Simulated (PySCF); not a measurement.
**PH3: NMR shifts at several levels of theory**

How much do the NMR shifts of PH3 (`P`) depend on the level of theory, and what does each level cost?

Computed with PySCF 2.14.0, with density-fitted response routines of our own, on a single molecule in the gas phase. Atoms are numbered from 0 throughout.

### Step 1. Starting geometry

4 atoms, charge 0, multiplicity 1; geometry from: GFN2-xTB.

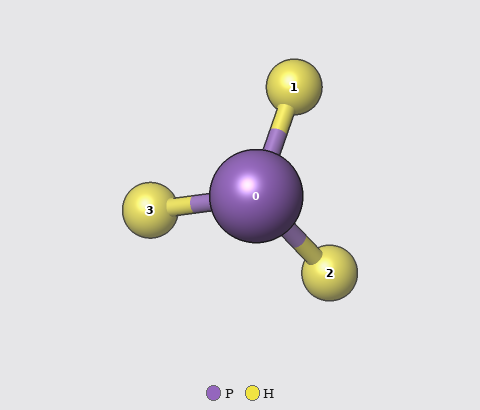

As it starts; phosphorus purple, hydrogen yellow, atoms numbered.

### Step 2. NMR shieldings: PW91/aug-cc-pVDZ

Job settings and geometry (Å):

```
{"job": {"kind": "nmr", "xc": "PW91", "basis": "aug-cc-pVDZ", "pop": false}, "charge": 0, "multiplicity": 1}
P     -0.001477     0.003466     0.570380
H     -0.558658     1.008622    -0.205648
H      1.158342    -0.016325    -0.189555
H     -0.587973    -0.990990    -0.198030
```

With the program's defaults for keys left out, this is: GIAO PW91/aug-cc-pVDZ NMR shielding, non-relativistic, gas phase.

Launch:

```bash
$ OMP_NUM_THREADS=1 python probes_run.py task.json out
```

The driver reads the jobs from task.json and runs them one after another.

What it wrote:

```text
coarse grid: 3488 points
cycle   1  E = -343.1074629195  dE = -9.701e-02  |g| = 1.115e-01  |ddm| = 3.749e+00
cycle   2  E = -343.1086366303  dE = -1.174e-03  |g| = 1.069e-01  |ddm| = 9.075e-01
cycle   3  E = -343.1128609427  dE = -4.224e-03  |g| = 1.499e-02  |ddm| = 3.564e-01
cycle   4  E = -343.1129271217  dE = -6.618e-05  |g| = 5.518e-03  |ddm| = 4.825e-02
cycle   5  E = -343.1129407444  dE = -1.362e-05  |g| = 1.080e-04  |ddm| = 1.080e-02
cycle   6  E = -343.1129407503  dE = -5.866e-09  |g| = 1.308e-05  |ddm| = 8.647e-04
final grid: 28048 points
cycle   7  E = -343.1181961658  dE = -4.792e-06  |g| = 1.159e-03  |ddm| = 8.129e-02
cycle   8  E = -343.1181960065  dE =  1.593e-07  |g| = 1.319e-03  |ddm| = 7.982e-03
cycle   9  E = -343.1181966298  dE = -6.234e-07  |g| = 8.441e-05  |ddm| = 3.957e-03
cycle  10  E = -343.1181966331  dE = -3.277e-09  |g| = 1.451e-05  |ddm| = 2.040e-04
cycle  11  E = -343.1181966332  dE = -8.509e-11  |g| = 1.056e-06  |ddm| = 3.208e-05
converged SCF energy = -343.1181966332

GIAO shielding tensors (ppm)
atom      isotropic    diamagn.    paramagn.     s11        s22        s33       span
  0 P      653.243     964.920    -311.677    607.841    675.927    675.963     68.121
  1 H       30.608      31.065      -0.457     26.156     27.527     38.142     11.985
  2 H       30.608      31.059      -0.451     26.156     27.527     38.141     11.985
  3 H       30.606      31.066      -0.460     26.154     27.526     38.139     11.984
```

Wall time 0.8 s (1 thread, shared host).

Shifts follow as δ = σ(reference) − σ, with reference shieldings (ppm) from runs at the same level and on the same kind of geometry: 1H TMS 31.80, 31P PH3 653.2. The references are single molecules in the gas phase, so shifts against H2O, NH3, PH3, H3PO4 or CFCl3 are not on the usual liquid scales and can be off by tens of ppm. This molecule is itself the reference for 31P, where its shift is zero by definition. Atoms listed in one row are averaged.

```
     atoms               environment  σ (ppm)  δ (ppm)
H1, H2, H3  hydrogen on a phosphorus    30.61     1.19
        P0  phosphorus bonded to 3 H    653.2      0.0
```

### Step 3. NMR shieldings: HF/IGLO-III

Job settings and geometry (Å):

```
{"job": {"kind": "nmr", "xc": "HF", "basis": "IGLO-III", "pop": false}, "charge": 0, "multiplicity": 1}
P     -0.001477     0.003466     0.570380
H     -0.558658     1.008622    -0.205648
H      1.158342    -0.016325    -0.189555
H     -0.587973    -0.990990    -0.198030
```

Level: GIAO HF/IGLO-III NMR shielding, non-relativistic, gas phase.

What it wrote:

```text
final grid: 28048 points
cycle   1  E = -342.4648260206  dE = -2.389e-01  |g| = 1.775e-01  |ddm| = 1.214e+00
cycle   2  E = -342.4781988039  dE = -1.337e-02  |g| = 5.464e-02  |ddm| = 1.896e-01
cycle   3  E = -342.4797222410  dE = -1.523e-03  |g| = 1.881e-02  |ddm| = 7.158e-02
cycle   4  E = -342.4799969237  dE = -2.747e-04  |g| = 3.701e-03  |ddm| = 3.614e-02
cycle   5  E = -342.4800088422  dE = -1.192e-05  |g| = 5.835e-04  |ddm| = 8.470e-03
cycle   6  E = -342.4800090739  dE = -2.318e-07  |g| = 1.228e-04  |ddm| = 1.186e-03
cycle   7  E = -342.4800090817  dE = -7.781e-09  |g| = 2.447e-05  |ddm| = 2.077e-04
cycle   8  E = -342.4800090820  dE = -3.361e-10  |g| = 3.854e-06  |ddm| = 5.515e-05
converged SCF energy = -342.4800090820

GIAO shielding tensors (ppm)
atom      isotropic    diamagn.    paramagn.     s11        s22        s33       span
  0 P      615.603     967.174    -351.572    581.191    632.788    632.829     51.638
  1 H       30.580      30.872      -0.292     26.261     27.357     38.123     11.861
  2 H       30.580      30.871      -0.291     26.261     27.357     38.122     11.862
  3 H       30.578      30.869      -0.291     26.259     27.355     38.120     11.861
```

It took 0.3 s on 1 thread, shared host.

Key values: δ P0 0.0, H1 1.69 ppm (means over like atoms).

### Step 4. NMR shieldings: LDA/IGLO-III

Job settings and geometry (Å):

```
{"job": {"kind": "nmr", "xc": "LDA", "basis": "IGLO-III", "pop": false}, "charge": 0, "multiplicity": 1}
P     -0.001477     0.003466     0.570380
H     -0.558658     1.008622    -0.205648
H      1.158342    -0.016325    -0.189555
H     -0.587973    -0.990990    -0.198030
```

Level: GIAO LDA/IGLO-III NMR shielding, non-relativistic, gas phase.

What it wrote:

```text
coarse grid: 3488 points
cycle   1  E = -341.8465887562  dE = -1.528e-01  |g| = 2.427e-01  |ddm| = 1.225e+00
cycle   2  E = -341.8486316661  dE = -2.043e-03  |g| = 1.351e-01  |ddm| = 3.466e-01
cycle   3  E = -341.8537026357  dE = -5.071e-03  |g| = 7.605e-02  |ddm| = 2.229e-01
cycle   4  E = -341.8548761751  dE = -1.174e-03  |g| = 6.411e-03  |ddm| = 6.337e-02
cycle   5  E = -341.8548834610  dE = -7.286e-06  |g| = 2.870e-03  |ddm| = 6.162e-03
final grid: 28048 points
cycle   6  E = -341.8560114849  dE = -4.865e-06  |g| = 3.459e-03  |ddm| = 1.403e-02
cycle   7  E = -341.8560101221  dE =  1.363e-06  |g| = 3.900e-03  |ddm| = 6.026e-03
cycle   8  E = -341.8560152512  dE = -5.129e-06  |g| = 5.369e-04  |ddm| = 3.494e-03
cycle   9  E = -341.8560152777  dE = -2.652e-08  |g| = 6.383e-05  |ddm| = 3.624e-04
cycle  10  E = -341.8560152788  dE = -1.084e-09  |g| = 4.091e-06  |ddm| = 6.647e-05
cycle  11  E = -341.8560152788  dE = -5.741e-12  |g| = 3.588e-07  |ddm| = 4.608e-06
converged SCF energy = -341.8560152788

GIAO shielding tensors (ppm)
atom      isotropic    diamagn.    paramagn.     s11        s22        s33       span
  0 P      615.295     972.045    -356.750    553.428    646.207    646.249     92.822
  1 H       30.092      29.708       0.384     25.634     26.758     37.884     12.250
  2 H       30.092      29.707       0.384     25.633     26.758     37.884     12.250
  3 H       30.090      29.706       0.384     25.632     26.757     37.881     12.249
```

It took 1.4 s on 1 thread, shared host.

In short: δ P0 0.0, H1 1.27 ppm (means over like atoms).

### Step 5. Nuclear shieldings: PBE/IGLO-III

Job settings and geometry (Å):

```
{"job": {"kind": "nmr", "xc": "PBE", "basis": "IGLO-III", "pop": false}, "charge": 0, "multiplicity": 1}
P     -0.001477     0.003466     0.570380
H     -0.558658     1.008622    -0.205648
H      1.158342    -0.016325    -0.189555
H     -0.587973    -0.990990    -0.198030
```

Level: GIAO PBE/IGLO-III NMR shielding, non-relativistic, gas phase.

What it wrote:

```text
coarse grid: 3488 points
cycle   1  E = -342.9716527189  dE = -1.390e-01  |g| = 1.947e-01  |ddm| = 1.255e+00
cycle   2  E = -342.9742002212  dE = -2.548e-03  |g| = 1.051e-01  |ddm| = 3.030e-01
cycle   3  E = -342.9774419160  dE = -3.242e-03  |g| = 5.190e-02  |ddm| = 1.707e-01
cycle   4  E = -342.9779622613  dE = -5.203e-04  |g| = 5.485e-03  |ddm| = 4.423e-02
cycle   5  E = -342.9779681606  dE = -5.899e-06  |g| = 2.205e-03  |ddm| = 5.453e-03
final grid: 28048 points
cycle   6  E = -342.9815739749  dE = -2.403e-05  |g| = 3.714e-03  |ddm| = 1.306e-02
cycle   7  E = -342.9815743803  dE = -4.055e-07  |g| = 2.529e-03  |ddm| = 3.740e-03
cycle   8  E = -342.9815757204  dE = -1.340e-06  |g| = 4.414e-04  |ddm| = 1.900e-03
cycle   9  E = -342.9815757673  dE = -4.691e-08  |g| = 9.542e-05  |ddm| = 3.602e-04
cycle  10  E = -342.9815757694  dE = -2.072e-09  |g| = 3.184e-05  |ddm| = 1.164e-04
cycle  11  E = -342.9815757697  dE = -3.316e-10  |g| = 6.669e-07  |ddm| = 3.386e-05
converged SCF energy = -342.9815757697

GIAO shielding tensors (ppm)
atom      isotropic    diamagn.    paramagn.     s11        s22        s33       span
  0 P      609.074     972.876    -363.802    553.823    636.679    636.721     82.897
  1 H       30.472      30.232       0.240     26.147     27.326     37.942     11.795
  2 H       30.471      30.230       0.241     26.147     27.325     37.941     11.795
  3 H       30.470      30.229       0.240     26.146     27.324     37.939     11.793
```

Wall time 2.2 s (1 thread, shared host).

Key values: δ P0 0.0, H1 1.30 ppm (means over like atoms).

### Step 6. NMR shieldings: BLYP/IGLO-III

Job settings and geometry (Å):

```
{"job": {"kind": "nmr", "xc": "BLYP", "basis": "IGLO-III", "pop": false}, "charge": 0, "multiplicity": 1}
P     -0.001477     0.003466     0.570380
H     -0.558658     1.008622    -0.205648
H      1.158342    -0.016325    -0.189555
H     -0.587973    -0.990990    -0.198030
```

With the program's defaults for keys left out, this is: GIAO BLYP/IGLO-III NMR shielding, non-relativistic, gas phase.

What it wrote:

```text
coarse grid: 3488 points
cycle   1  E = -343.1342410031  dE = -1.396e-01  |g| = 1.908e-01  |ddm| = 1.240e+00
cycle   2  E = -343.1366698945  dE = -2.429e-03  |g| = 1.105e-01  |ddm| = 3.216e-01
cycle   3  E = -343.1403696124  dE = -3.700e-03  |g| = 5.169e-02  |ddm| = 1.790e-01
cycle   4  E = -343.1408582880  dE = -4.887e-04  |g| = 5.855e-03  |ddm| = 4.374e-02
cycle   5  E = -343.1408647198  dE = -6.432e-06  |g| = 2.383e-03  |ddm| = 5.886e-03
final grid: 28048 points
cycle   6  E = -343.1421961268  dE = -1.320e-05  |g| = 3.282e-03  |ddm| = 1.730e-02
cycle   7  E = -343.1421946791  dE =  1.448e-06  |g| = 3.878e-03  |ddm| = 6.322e-03
cycle   8  E = -343.1421997602  dE = -5.081e-06  |g| = 4.314e-04  |ddm| = 3.612e-03
cycle   9  E = -343.1421997702  dE = -1.004e-08  |g| = 5.542e-05  |ddm| = 2.180e-04
cycle  10  E = -343.1421997708  dE = -5.807e-10  |g| = 1.884e-05  |ddm| = 6.185e-05
converged SCF energy = -343.1421997708

GIAO shielding tensors (ppm)
atom      isotropic    diamagn.    paramagn.     s11        s22        s33       span
  0 P      589.360     972.843    -383.482    537.542    615.248    615.291     77.748
  1 H       30.670      30.504       0.166     26.479     27.672     37.860     11.381
  2 H       30.670      30.503       0.167     26.478     27.672     37.860     11.381
  3 H       30.668      30.502       0.166     26.477     27.671     37.857     11.380
```

Wall time 1.2 s (1 thread, shared host).

In short: δ P0 0.0, H1 1.32 ppm (means over like atoms).

### Step 7. Nuclear shieldings: BP86/IGLO-III

Job settings and geometry (Å):

```
{"job": {"kind": "nmr", "xc": "BP86", "basis": "IGLO-III", "pop": false}, "charge": 0, "multiplicity": 1}
P     -0.001477     0.003466     0.570380
H     -0.558658     1.008622    -0.205648
H      1.158342    -0.016325    -0.189555
H     -0.587973    -0.990990    -0.198030
```

Method: GIAO BP86/IGLO-III NMR shielding, non-relativistic, gas phase.

What it wrote:

```text
coarse grid: 3488 points
cycle   1  E = -343.1793171541  dE = -1.377e-01  |g| = 1.884e-01  |ddm| = 1.247e+00
cycle   2  E = -343.1818261755  dE = -2.509e-03  |g| = 1.040e-01  |ddm| = 2.920e-01
cycle   3  E = -343.1849766555  dE = -3.150e-03  |g| = 4.990e-02  |ddm| = 1.634e-01
cycle   4  E = -343.1854422196  dE = -4.656e-04  |g| = 5.467e-03  |ddm| = 4.161e-02
cycle   5  E = -343.1854483050  dE = -6.085e-06  |g| = 2.137e-03  |ddm| = 5.351e-03
final grid: 28048 points
cycle   6  E = -343.1894151169  dE = -1.740e-05  |g| = 2.911e-03  |ddm| = 1.544e-02
cycle   7  E = -343.1894151005  dE =  1.641e-08  |g| = 2.407e-03  |ddm| = 3.675e-03
cycle   8  E = -343.1894168936  dE = -1.793e-06  |g| = 5.505e-04  |ddm| = 2.125e-03
cycle   9  E = -343.1894169526  dE = -5.895e-08  |g| = 7.585e-05  |ddm| = 4.458e-04
cycle  10  E = -343.1894169538  dE = -1.183e-09  |g| = 2.360e-05  |ddm| = 9.297e-05
cycle  11  E = -343.1894169539  dE = -1.755e-10  |g| = 4.646e-07  |ddm| = 2.477e-05
converged SCF energy = -343.1894169539

GIAO shielding tensors (ppm)
atom      isotropic    diamagn.    paramagn.     s11        s22        s33       span
  0 P      603.988     973.256    -369.267    550.091    630.916    630.958     80.866
  1 H       30.508      30.346       0.161     26.212     27.404     37.907     11.696
  2 H       30.507      30.345       0.162     26.211     27.403     37.907     11.696
  3 H       30.505      30.344       0.162     26.210     27.402     37.904     11.695
```

Wall time 1.4 s (1 thread, shared host).

In short: δ P0 0.0, H1 1.33 ppm (means over like atoms).

(Continued in part 2 of 2.)
